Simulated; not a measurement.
# NbSnH2: what a guessed cell relaxes into, part 2 of 2

Where does this trial cell of NbSnH2 go when cell and atoms are let free?

DFT PBE, scalar-relativistic, plane waves, PAW.

## (4) Final relaxation

Contents of input.yaml:

```yaml
crystal:
  lattice:
    - [4.10582529, 0.0, 0.0]
    - [0.0, 4.10582529, 0.0]
    - [0.0, 0.0, 2.90325691]
  atoms:
    - { symbol: Nb, position: [0.0, 0.0, 0.0] }
    - { symbol: Sn, position: [0.5, 0.5, 0.0] }
    - { symbol: H, position: [0.5, 0.0, 0.5] }
    - { symbol: H, position: [0.0, 0.5, 0.5] }
basis:
  ecutwfc: 420
kpoints:
  mp_grid: { grid: [12, 12, 16] }
hamiltonian:
  xc: pbe
scf:
  occupations: { method: gaussian, width: 0.1 }
output:
  forces: true
  stress: true
  eigenvalues: true
relax:
  adjacent_minimum: "off"
  f_tol: 0.01
  max_steps: 80
  cell: { stress_tol: 0.05 }
```

Launch:

```
$ dft run input.yaml --threads 1 --pin off --max-ram 2560MiB --backend cpu --events-out ev --progress --plain --runs-dir out
```

Output:

```text
Warning: RAYON_NUM_THREADS=1 ignored (pool sized by the plan → 1); use --threads N
Engine: dft, x86_64-unknown-linux-gnu
Pseudopotentials: kind: paw
Pseudopotential: Nb, paw, valence charge 13, recommended cutoff 420 eV (normal), Nb.paw
Pseudopotential: Sn, paw, valence charge 14, recommended cutoff 420 eV (normal), Sn.paw
Pseudopotential: H, paw, valence charge 1, recommended cutoff 420 eV (normal), H.paw
Functional definition: PBE
  parameter kappa = 0.804
  parameter beta = 0.06672455060314922
  exchange = pbe_x(kappa = kappa, mu = beta*pi^2/3)
  correlation = pbe_c(beta = beta)
Crystal: 4 atoms, lattice volume = 48.943 Å³
Basis set: ecut = 420 eV, 961 PW (Γ), exchange–correlation on 60×60×40 points (8 copies of the dense FFT grid, shifted against one another)
Bands: 19, of which v1, the nominal top of the filled ones, is band 15 counted from 1 (14 counted from 0)
Symmetry: 16 space group operations
Space group: P4/mmm (ITA 123), of the structure as read, at distance tolerance 3.7e-5 Å
k-points: 252 of 2304
Non-local potential: Nb, projectors of the file, l = 0: 3, l = 1: 2, l = 2: 2, l = 3: 1
Non-local potential: Sn, projectors of the file, l = 0: 2, l = 1: 2, l = 2: 2, l = 3: 2
Non-local potential: H, projectors of the file, l = 0: 2, l = 1: 1
PAW form: soft (Blöchl's): semilocal exchange-correlation on the pseudo side does not see the compensation charge
PAW one-centre angular grid: Nb, 590 points (default); XC on 64 Gauss nodes
PAW one-centre angular grid: Sn, 590 points (default); XC on 64 Gauss nodes
PAW one-centre angular grid: H, 110 points (default); XC on 64 Gauss nodes
Initial density: superposition of atomic densities (neutral atoms: chi_scale 0, normalization atom), corrected by the library's trained network
Initial wavefunctions: pseudopotential atomic-orbital guess
Functional: x = pbe(κ = 0.804, μ = 0.2195149727645171), c = pbe(β = 0.06672455060314922)
SCF iter   1: F=—  HF=-10605.270285 eV  |F-HF|=—  |Δ(HF+E_count)|=         —  Δρ=4.43e-3  dr2=5.33e-3  ethr=1.77e-3  ⟨swp⟩=5.8  Hψ=24799  notcnv=0
preconditioner: auto → Kerker (q_TF=auto, 2.500 Å⁻¹)  [metal: Δε(μ)=0.018 eV  Ē_g=14.351 eV  σ=0.100 eV  W_gap=0.10  n_scr=10 (ndim 8)  ℏωp=24.3 eV  f_vac=0.000  D(μ)=1.96/eV (n_scr^D=18)]
SCF iter   2: F=—  HF=-10605.270860 eV  |F-HF|=—  |Δ(HF+E_count)|=   5.75e-4  Δρ=2.64e-3  dr2=2.11e-3  ethr=1.84e-5  ⟨swp⟩=1.1  Hψ=6863  notcnv=0
SCF iter   3: F=—  HF=-10605.271225 eV  |F-HF|=—  |Δ(HF+E_count)|=   3.65e-4  Δρ=3.65e-4  dr2=5.77e-5  ethr=7.27e-6  ⟨swp⟩=2.5  Hψ=7456  notcnv=0
SCF iter   4: F=—  HF=-10605.271227 eV  |F-HF|=—  |Δ(HF+E_count)|=   1.29e-6  Δρ=1.06e-4  dr2=4.94e-6  ethr=1.99e-7  ⟨swp⟩=2.7  Hψ=7284  notcnv=0
SCF iter   5: F=—  HF=-10605.271227 eV  |F-HF|=—  |Δ(HF+E_count)|=   3.32e-8  Δρ=2.74e-5  dr2=3.80e-7  ethr=1.70e-8  ⟨swp⟩=2.5  Hψ=7305  notcnv=0
SCF iter   6: F=-10605.271226 eV  HF=-10605.271227 eV  |F-HF|=6.83e-8  |Δ(HF+E_count)|=   6.42e-9  Δρ=1.05e-5  dr2=9.52e-8  ethr=3.45e-10  ⟨swp⟩=5.9  Hψ=20645  notcnv=0
SCF 1 converged in 6 iterations: F = -10605.271226 eV  dr2 = 9.52e-8
relax step   1: F+E_penalty+E_count = -10605.27122649 eV  Δ(F+E_penalty+E_count) = +0.000e0 eV  max|allowed force component| = 3.257e-29 eV/Å  Δτ_max = 0.0000 Å  P = -0.116 GPa  Ω = 48.943 Å³  (6 SCF iters, dr2 threshold 1.00e-7 eV, accepted)
Crystal: 4 atoms, lattice volume = 48.764 Å³
Basis set: ecut = 420 eV, 971 PW (Γ), exchange–correlation on 60×60×40 points (8 copies of the dense FFT grid, shifted against one another)
Initial density: handed on by an earlier stage of this run
Initial wavefunctions: those handed on with the density
iter 1 solved again at ethr=1.23e-4 eV; its pass at ethr=3.10e-3 eV (dr2=3.57e-2 eV) is discarded
SCF iter   1: F=—  HF=-10605.380197 eV  |F-HF|=—  |Δ(HF+E_count)|=         —  Δρ=6.91e-3  dr2=3.64e-2  ethr=1.23e-4  ⟨swp⟩=1.2  Hψ=32486  notcnv=0
preconditioner: auto → Kerker (q_TF=auto, 2.502 Å⁻¹)  [metal: Δε(μ)=0.011 eV  Ē_g=14.381 eV  σ=0.100 eV  W_gap=0.06  n_scr=10 (ndim 8)  ℏωp=24.4 eV  f_vac=0.000  D(μ)=2.40/eV (n_scr^D=18)]
SCF iter   2: F=—  HF=-10605.372550 eV  |F-HF|=—  |Δ(HF+E_count)|=   7.65e-3  Δρ=4.26e-3  dr2=1.45e-2  ethr=1.23e-4  ⟨swp⟩=1.0  Hψ=4788  notcnv=0
SCF iter   3: F=—  HF=-10605.367611 eV  |F-HF|=—  |Δ(HF+E_count)|=   4.94e-3  Δρ=8.11e-4  dr2=4.76e-4  ethr=4.98e-5  ⟨swp⟩=2.3  Hψ=7047  notcnv=0
SCF iter   4: F=—  HF=-10605.367513 eV  |F-HF|=—  |Δ(HF+E_count)|=   9.79e-5  Δρ=2.91e-4  dr2=3.43e-5  ethr=1.64e-6  ⟨swp⟩=2.3  Hψ=6812  notcnv=0
SCF iter   5: F=—  HF=-10605.367527 eV  |F-HF|=—  |Δ(HF+E_count)|=   1.37e-5  Δρ=5.70e-5  dr2=1.54e-6  ethr=1.18e-7  ⟨swp⟩=2.6  Hψ=7368  notcnv=0
SCF iter   6: F=-10605.367527 eV  HF=-10605.367527 eV  |F-HF|=3.91e-8  |Δ(HF+E_count)|=   1.92e-8  Δρ=1.37e-5  dr2=7.77e-8  ethr=1.38e-9  ⟨swp⟩=6.6  Hψ=20040  notcnv=0
SCF 2 converged in 6 iterations: F = -10605.367527 eV  dr2 = 7.77e-8
relax step   2: F+E_penalty+E_count = -10605.36752695 eV  Δ(F+E_penalty+E_count) = -9.630e-2 eV  max|allowed force component| = 9.511e-29 eV/Å  Δτ_max = 0.0000 Å  P = +0.509 GPa  Ω = 48.764 Å³  energy of the carried Pulay correction = +2.741e-6 eV  (6 SCF iters, dr2 threshold 4.00e-7 eV, accepted)
Crystal: 4 atoms, lattice volume = 49.150 Å³
Basis set: ecut = 420 eV, 979 PW (Γ), exchange–correlation on 60×60×40 points (8 copies of the dense FFT grid, shifted against one another)
iter 1 solved again at ethr=2.18e-6 eV; its pass at ethr=3.10e-3 eV (dr2=6.32e-4 eV) is discarded
SCF iter   1: F=—  HF=-10605.370258 eV  |F-HF|=—  |Δ(HF+E_count)|=         —  Δρ=1.03e-3  dr2=8.28e-4  ethr=2.18e-6  ⟨swp⟩=2.8  Hψ=30749  notcnv=0
preconditioner: auto → Kerker (q_TF=auto, 2.499 Å⁻¹)  [metal: Δε(μ)=0.000 eV  Ē_g=14.371 eV  σ=0.100 eV  W_gap=0.00  n_scr=10 (ndim 8)  ℏωp=24.3 eV  f_vac=0.000  D(μ)=2.36/eV (n_scr^D=18)]
SCF iter   2: F=—  HF=-10605.370086 eV  |F-HF|=—  |Δ(HF+E_count)|=   1.73e-4  Δρ=6.27e-4  dr2=3.24e-4  ethr=2.18e-6  ⟨swp⟩=1.0  Hψ=4788  notcnv=0
SCF iter   3: F=—  HF=-10605.369988 eV  |F-HF|=—  |Δ(HF+E_count)|=   9.76e-5  Δρ=9.66e-5  dr2=4.68e-6  ethr=1.12e-6  ⟨swp⟩=2.2  Hψ=6569  notcnv=0
SCF iter   4: F=-10605.369987 eV  HF=-10605.369987 eV  |F-HF|=1.98e-7  |Δ(HF+E_count)|=   8.01e-7  Δρ=2.55e-5  dr2=3.41e-7  ethr=1.38e-9  ⟨swp⟩=7.0  Hψ=23006  notcnv=0
SCF 3 converged in 4 iterations: F = -10605.369987 eV  dr2 = 3.41e-7
relax step   3: F+E_penalty+E_count = -10605.36998690 eV  Δ(F+E_penalty+E_count) = -2.460e-3 eV  max|allowed force component| = 4.752e-30 eV/Å  Δτ_max = 0.0000 Å  P = -0.219 GPa  Ω = 49.150 Å³  energy of the carried Pulay correction = -2.758e-4 eV  (4 SCF iters, dr2 threshold 4.00e-7 eV, accepted)
Crystal: 4 atoms, lattice volume = 49.029 Å³
iter 1 solved again at ethr=2.67e-7 eV; its pass at ethr=3.10e-3 eV (dr2=7.75e-5 eV) is discarded
SCF iter   1: F=—  HF=-10605.370277 eV  |F-HF|=—  |Δ(HF+E_count)|=         —  Δρ=4.20e-4  dr2=1.39e-4  ethr=2.67e-7  ⟨swp⟩=3.1  Hψ=29314  notcnv=0
eigensolver tolerance schedule calibrated: the retry pair's looser diagonalisation under-reported the residual by θ = 0.44 (0.11/decade); ethr = c·dr2/N_el runs at the constant in force after the calibration composes with the one it found (an armed cap, an earlier calibration), c = 8.5e-2
preconditioner: auto → Kerker (q_TF=auto, 2.500 Å⁻¹)  [metal: Δε(μ)=0.004 eV  Ē_g=14.369 eV  σ=0.100 eV  W_gap=0.03  n_scr=10 (ndim 8)  ℏωp=24.3 eV  f_vac=0.000  D(μ)=2.33/eV (n_scr^D=18)]
SCF iter   2: F=—  HF=-10605.370262 eV  |F-HF|=—  |Δ(HF+E_count)|=   1.54e-5  Δρ=2.50e-4  dr2=5.08e-5  ethr=2.67e-7  ⟨swp⟩=1.5  Hψ=5677  notcnv=0
SCF iter   3: F=—  HF=-10605.370245 eV  |F-HF|=—  |Δ(HF+E_count)|=   1.67e-5  Δρ=6.60e-5  dr2=3.76e-6  ethr=1.48e-7  ⟨swp⟩=2.3  Hψ=6941  notcnv=0
SCF iter   4: F=-10605.370244 eV  HF=-10605.370244 eV  |F-HF|=3.63e-8  |Δ(HF+E_count)|=   1.01e-6  Δρ=1.86e-5  dr2=1.52e-7  ethr=1.02e-9  ⟨swp⟩=3.6  Hψ=20230  notcnv=0
SCF 4 converged in 4 iterations: F = -10605.370244 eV  dr2 = 1.52e-7
relax step   4: F+E_penalty+E_count = -10605.37024378 eV  Δ(F+E_penalty+E_count) = -2.569e-4 eV  max|allowed force component| = 9.486e-29 eV/Å  Δτ_max = 0.0000 Å  P = +0.125 GPa  Ω = 49.029 Å³  energy of the carried Pulay correction = -2.017e-4 eV  (4 SCF iters, dr2 threshold 3.50e-7 eV, accepted)
Crystal: 4 atoms, lattice volume = 49.077 Å³
iter 1 solved again at ethr=1.36e-8 eV; its pass at ethr=3.10e-3 eV (dr2=3.94e-6 eV) is discarded
SCF iter   1: F=—  HF=-10605.370236 eV  |F-HF|=—  |Δ(HF+E_count)|=         —  Δρ=1.03e-4  dr2=7.35e-6  ethr=1.36e-8  ⟨swp⟩=3.1  Hψ=29527  notcnv=0
preconditioner: auto → Kerker (q_TF=auto, 2.499 Å⁻¹)  [metal: Δε(μ)=0.011 eV  Ē_g=14.367 eV  σ=0.100 eV  W_gap=0.06  n_scr=10 (ndim 8)  ℏωp=24.3 eV  f_vac=0.000  D(μ)=2.33/eV (n_scr^D=18)]
SCF iter   2: F=—  HF=-10605.370248 eV  |F-HF|=—  |Δ(HF+E_count)|=   1.19e-5  Δρ=5.75e-5  dr2=2.25e-6  ethr=1.36e-8  ⟨swp⟩=2.2  Hψ=5891  notcnv=0
SCF iter   3: F=—  HF=-10605.370247 eV  |F-HF|=—  |Δ(HF+E_count)|=   6.93e-7  Δρ=1.55e-5  dr2=2.01e-7  ethr=7.77e-9  ⟨swp⟩=2.4  Hψ=7132  notcnv=0
SCF iter   4: F=-10605.370247 eV  HF=-10605.370247 eV  |F-HF|=2.50e-9  |Δ(HF+E_count)|=   5.50e-8  Δρ=4.08e-6  dr2=7.89e-9  ethr=2.63e-10  ⟨swp⟩=4.7  Hψ=15273  notcnv=0
SCF 5 converged in 4 iterations: F = -10605.370247 eV  dr2 = 7.89e-9
relax step   5: F+E_penalty+E_count = -10605.37024713 eV  Δ(F+E_penalty+E_count) = -3.350e-6 eV  max|allowed force component| = 7.790e-30 eV/Å  Δτ_max = 0.0000 Å  P = +0.001 GPa  Ω = 49.077 Å³  energy of the carried Pulay correction = -2.322e-4 eV  (4 SCF iters, dr2 threshold 7.62e-8 eV, accepted)
Basis set: ecut = 420 eV, 979 PW (Γ), exchange–correlation on 54×54×48 points (8 copies of the dense FFT grid, shifted against one another)
Initial wavefunctions: pseudopotential atomic-orbital guess (no wavefunctions were taken with the density)
iter 1 solved again at ethr=7.49e-9 eV; its pass at ethr=3.10e-3 eV (dr2=2.17e-6 eV) is discarded
SCF iter   1: F=—  HF=-10605.370826 eV  |F-HF|=—  |Δ(HF+E_count)|=         —  Δρ=1.73e-4  dr2=9.97e-7  ethr=7.49e-9  ⟨swp⟩=3.5  Hψ=39156  notcnv=0
preconditioner: auto → Kerker (q_TF=auto, 2.499 Å⁻¹)  [metal: Δε(μ)=0.010 eV  Ē_g=14.366 eV  σ=0.100 eV  W_gap=0.06  n_scr=10 (ndim 8)  ℏωp=24.3 eV  f_vac=0.000  D(μ)=2.33/eV (n_scr^D=18)]
SCF iter   2: F=—  HF=-10605.370870 eV  |F-HF|=—  |Δ(HF+E_count)|=   4.36e-5  Δρ=9.07e-5  dr2=2.80e-7  ethr=3.44e-9  ⟨swp⟩=2.0  Hψ=5658  notcnv=0
SCF iter   3: F=—  HF=-10605.370878 eV  |F-HF|=—  |Δ(HF+E_count)|=   7.93e-6  Δρ=2.50e-6  dr2=1.06e-9  ethr=9.65e-10  ⟨swp⟩=2.0  Hψ=6132  notcnv=0
SCF iter   4: F=—  HF=-10605.370878 eV  |F-HF|=—  |Δ(HF+E_count)|=   2.86e-9  Δρ=7.30e-7  dr2=1.07e-10  ethr=1.00e-12  ⟨swp⟩=5.6  Hψ=19733  notcnv=0
SCF iter   5: F=-10605.370878 eV  HF=-10605.370878 eV  |F-HF|=3.64e-12  |Δ(HF+E_count)|=  4.42e-10  Δρ=1.35e-7  dr2=1.33e-11  ethr=1.00e-12  ⟨swp⟩=4.5  Hψ=14718  notcnv=0
SCF 6 converged in 5 iterations: F = -10605.370878 eV  dr2 = 1.33e-11
relax step   6: F+E_penalty+E_count = -10605.37087752 eV  Δ(F+E_penalty+E_count) = -6.304e-4 eV  max|allowed force component| = 3.964e-29 eV/Å  Δτ_max = 0.0000 Å  P = +0.003 GPa  Ω = 49.077 Å³  stress off target by 3.61e-2 GPa  SCF on the basis re-selected at this cell (its energy is not comparable with the rows above)  (5 SCF iters)
basis re-selected at this cell: Δ(F+E_penalty+E_count) = -6.304e-4 eV, ΔP = +0.002 GPa vs the last step (what re-selecting the basis moved, of the pressure what is left beyond the Pulay correction that the steps carried, after the strain that the cell walked since its last selection, with what the two solves' SCF thresholds leave and, on support functions, any second-order correction that the steps lacked; it is no measure of the basis error at this ecutwfc). The dense FFT grid was sized anew with the basis: this SCF ran on 27×27×24 points, the steps before it on 30×30×20, so part of this shift can come from that change (see relax.cell in the input reference). This SCF's stress stands 3.61e-2 GPa from its target on what of the cell is left free (relax.cell.stress_tol is 5.00e-2 GPa) and its largest allowed force component is 3.96e-29 eV/Å (relax.f_tol is 1.00e-2 eV/Å): within both
SCF converged after 5 iterations
Free energy (F): -10605.370878 eV
Harris-Foulkes:  -10605.370878 eV  (|F-HF|=3.64e-12)
Internal energy: -10605.359237 eV  (E = F + TS)
E sigma→0 (E₀):  -10605.365057 eV
Entropy (-TS):   -0.011640 eV (-2.910 meV/atom)
Fermi energy:    13.544600 eV
--- Per-component energies (eV) ---
  E_band       = -167.406701
  E_kinetic    = 605.297726
  E_local      = -1603.639407  (includes V_loc(G=0)·N_el)
  E_nonlocal   = 91.439818
  E_hartree    = 767.251337
  E_xc         = -574.885405
  E_vxc        = -330.903268  (∫ρ·V_xc dr)
  E_paw        = -7210.980074  (= ΣΔE_a)
  E_vpaw       = -464.102373  (= ΣTr[D̂ρ^β])
  E_aug_tail   = -0.001819  (compensation charges beyond the density's cutoff)
  E_ewald      = -2679.841413
  E_smearing   = -0.011640  (= −TS)
  E_closure    = 0.000000  (closes the sum)
  Σ components = -10605.370878   (vs F -10605.370878, Δ=0.00e0)
--- Forces (eV/Å), atoms counted from 1 ---
  atom   1  Nb    -0.00000000     0.00000000     0.00000000
  atom   2  Sn     0.00000000     0.00000000     0.00000000
  atom   3  H     -0.00000000     0.00000000     0.00000000
  atom   4  H      0.00000000    -0.00000000     0.00000000
  max |Σ_I F_I| component: 5.68e-29 eV/Å
--- Stress (GPa, compression-positive) ---
       -0.013605       0.000000       0.000000
        0.000000      -0.013605       0.000000
        0.000000       0.000000       0.036065
  P = ⅓ Tr σ = 0.0030 GPa (0.030 kbar)
--- Band table (eV; the first three rows and the last of 252) ---
  k-point 0: bands = ["-41.7874", "-17.9547", "-17.9547", "-17.4611", "-8.3348", "-8.0714", "-8.0207", "-8.0123", "-8.0123", "1.9608", "8.5580", "10.6492", "12.9265", "12.9265", "13.4033", "15.2820", "15.2820", "15.3458", "16.8362"]
  k-point 1: bands = ["-41.7858", "-17.9529", "-17.9529", "-17.4792", "-8.3227", "-8.0708", "-8.0197", "-8.0169", "-8.0169", "2.0269", "8.6073", "10.6849", "12.9405", "12.9405", "13.4198", "15.2200", "15.2200", "15.3760", "16.6960"]
  k-point 2: bands = ["-41.7813", "-17.9476", "-17.9476", "-17.5302", "-8.2882", "-8.0693", "-8.0299", "-8.0299", "-8.0170", "2.2246", "8.7544", "10.7347", "12.9630", "12.9630", "13.4675", "15.0848", "15.0848", "15.4421", "16.2952"]
  k-point 251: bands = ["-41.7424", "-17.9386", "-17.9386", "-17.9071", "-8.1534", "-8.1534", "-8.0558", "-7.9973", "-7.9373", "7.3145", "8.1713", "8.1713", "10.4420", "12.3835", "12.3835", "14.7410", "15.2949", "16.2883", "16.8065"]
--- Relaxed structure (5 steps of the walk, 5 accepted, 1 SCFs on fresh bases) ---
  F+E_penalty+E_count = -10605.37087752 eV   max|allowed force component| = 3.964e-29 eV/Å   (the final SCF, on the basis selected at the relaxed cell)
  cell:  # Å, volume = 49.0766 Å³
    - [3.9909049015045945, -1.0268470527835174e-33, 0.0]
    - [-8.647133076071726e-34, 3.9909049015045945, 0.0]
    - [0.0, 0.0, 3.0812829616369624]
  atoms:
    - { symbol: Nb, position: [7.620138566949595e-35, -2.5766924820614055e-37, 0.0] }
    - { symbol: Sn, position: [0.5000000000000001, 0.5000000000000001, 0.0] }
    - { symbol: H, position: [0.5000000000000001, 1.1852785417482056e-36, 0.5] }
    - { symbol: H, position: [-6.415391682003554e-35, 0.5000000000000001, 0.5] }
```

Wall time 3.4 min (1 thread of Intel Xeon at 2.50GHz (Skylake/Cascade Lake), shared host); peak memory 0.52 GiB.

The steps of the relaxation:

```csv
step,E - E(step 1) (eV/cell),largest force component (eV/Å),pressure (GPa),volume (Å³)
1,0.0000,0.0000,-0.12,48.94
2,-0.0963,0.0000,0.51,48.76
3,-0.0988,0.0000,-0.22,49.15
4,-0.0990,0.0000,0.13,49.03
5,-0.0990,0.0000,0.00,49.08
6,-0.0997,0.0000,0.00,49.08
```

Step 1 is the start. Step 6 repeats the geometry before it on a plane-wave basis chosen anew for that cell, so its energy need not be comparable with the rows above.

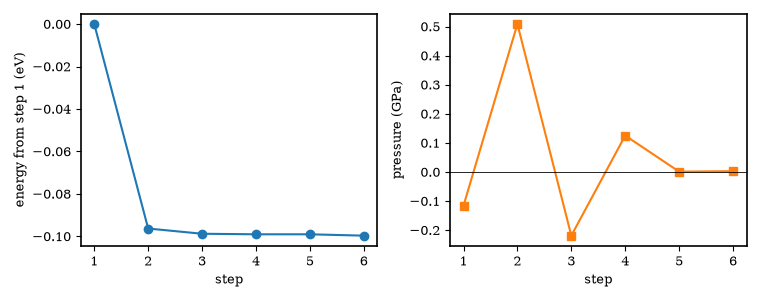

Energy and pressure along the relaxation.

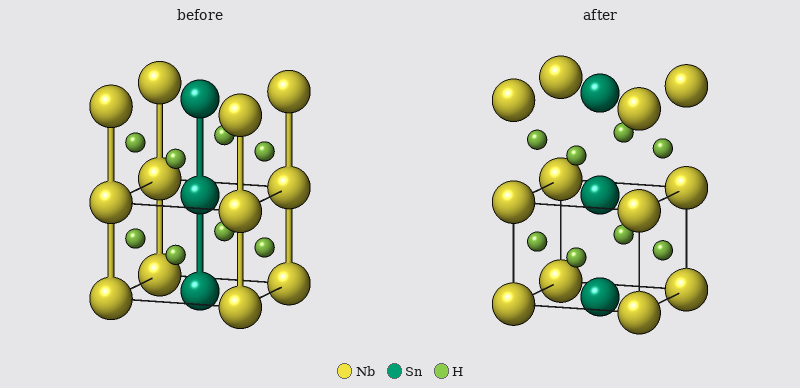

The structure before (left) and after (right) the relaxation, drawn at the same scale.

|  | before | after | change |
| --- | --- | --- | --- |
| a (Å) | 4.106 | 3.991 | -2.8 % |
| b (Å) | 4.106 | 3.991 | -2.8 % |
| c (Å) | 2.903 | 3.081 | +6.1 % |
| volume (Å³/atom) | 12.24 | 12.27 | +0.3 % |
| shortest distance (Å) | 2.514 | 2.521 | +0.3 % |
| space group (0.01 Å) | P4/mmm | P4/mmm | same |

Forces and stress were held to the start's 16 operations: a distortion of lower symmetry was not tested.

## (5) Changed: preconditioner kerker

Contents of input.yaml:

```yaml
crystal:
  lattice:
    - [3.9909049015, 0.0, 0.0]
    - [0.0, 3.9909049015, 0.0]
    - [0.0, 0.0, 3.0812829616]
  atoms:
    - { symbol: Nb, position: [0.0, 0.0, 0.0] }
    - { symbol: Sn, position: [0.5, 0.5, 0.0] }
    - { symbol: H, position: [0.5, 0.0, 0.5] }
    - { symbol: H, position: [0.0, 0.5, 0.5] }
basis:
  ecutwfc: 420
kpoints:
  mp_grid: { grid: [12, 12, 16] }
hamiltonian:
  xc: pbe
scf:
  occupations: { method: gaussian, width: 0.1 }
  mixing: { preconditioner: kerker }
output:
  forces: true
  eigenvalues: true
  stress: true
```

Launch:

```
$ dft run input.yaml --threads 1 --pin off --max-ram 2560MiB --backend cpu --events-out ev --progress --plain --runs-dir out
```

Output (excerpt; [...] marks lines left out):

```text
Warning: RAYON_NUM_THREADS=1 ignored (pool sized by the plan → 1); use --threads N
[...]
[... 5 set-up lines as earlier in the session ...]
[...]
Crystal: 4 atoms, lattice volume = 49.077 Å³
Basis set: ecut = 420 eV, 979 PW (Γ), exchange–correlation on 54×54×48 points (8 copies of the dense FFT grid, shifted against one another)
Bands: 19, of which v1, the nominal top of the filled ones, is band 15 counted from 1 (14 counted from 0)
[... 2 set-up lines as earlier in the session ...]
k-points: 252 of 2304
[...]
SCF converged after 6 iterations
Free energy (F): -10605.370878 eV
[...]
E sigma→0 (E₀):  -10605.365057 eV
Entropy (-TS):   -0.011641 eV (-2.910 meV/atom)
Fermi energy:    13.544627 eV
[...]
--- Forces (eV/Å), atoms counted from 1 ---
  atom   1  Nb     0.00000000     0.00000000     0.00000000
  atom   2  Sn     0.00000000    -0.00000000     0.00000000
  atom   3  H      0.00000000     0.00000000     0.00000000
  atom   4  H      0.00000000     0.00000000     0.00000000
[...]
--- Stress (GPa, compression-positive) ---
       -0.013628       0.000000       0.000000
        0.000000      -0.013628       0.000000
        0.000000       0.000000       0.036655
  P = ⅓ Tr σ = 0.0031 GPa (0.031 kbar)
--- Band table (eV; the first three rows and the last of 252) ---
  k-point 0: bands = ["-41.7873", "-17.9547", "-17.9547", "-17.4610", "-8.3349", "-8.0714", "-8.0207", "-8.0124", "-8.0124", "1.9608", "8.5580", "10.6493", "12.9265", "12.9265", "13.4034", "15.2821", "15.2821", "15.3458", "16.8362"]
[...]
```

Wall time 31 s (1 thread of Intel Xeon at 2.50GHz (Skylake/Cascade Lake), shared host); peak memory 0.49 GiB.

| run | ending | energy change | pressure (GPa) | gap (eV) | force (eV/Å) | cycles | time |
| --- | --- | --- | --- | --- | --- | --- | --- |
| step 4 | converged | 0 | 0.0 | 0.00 | 0.00 | - | 3.4 min |
| variant | converged | 0.0 meV/atom | 0.0 | 0.00 | 0.00 | 6 | 31 s |

Same state: the changed mixing leaves the energy within 0.5 meV/atom.

## (6) Outcome

What follows sums up all 2 parts.

```
                                                                       quantity                                                                      value
                                         symmetry at the end (tolerance 0.05 Å)                                               space group P4/mmm (No. 123)
                                                              conventional cell  a = 3.991 Å, b = 3.991 Å, c = 3.081 Å, α = 90.00°, β = 90.00°, γ = 90.00°
                                                                         volume                                                              12.27 Å³/atom
energy over the elements (uncorrected; H, N, O, F and Cl as molecules), grey Sn                                                              +0.72 eV/atom
                                                                gap on the mesh                                                               none (metal)
```

What this shows: The space group P4/mmm (No. 123) is kept, at nearly the size of the first guess. The formation energy is positive, so the separate elements lie lower. No finished test with a distortion of lower symmetry is shown, so the end may be a saddle point. Other magnetic orders were not searched.
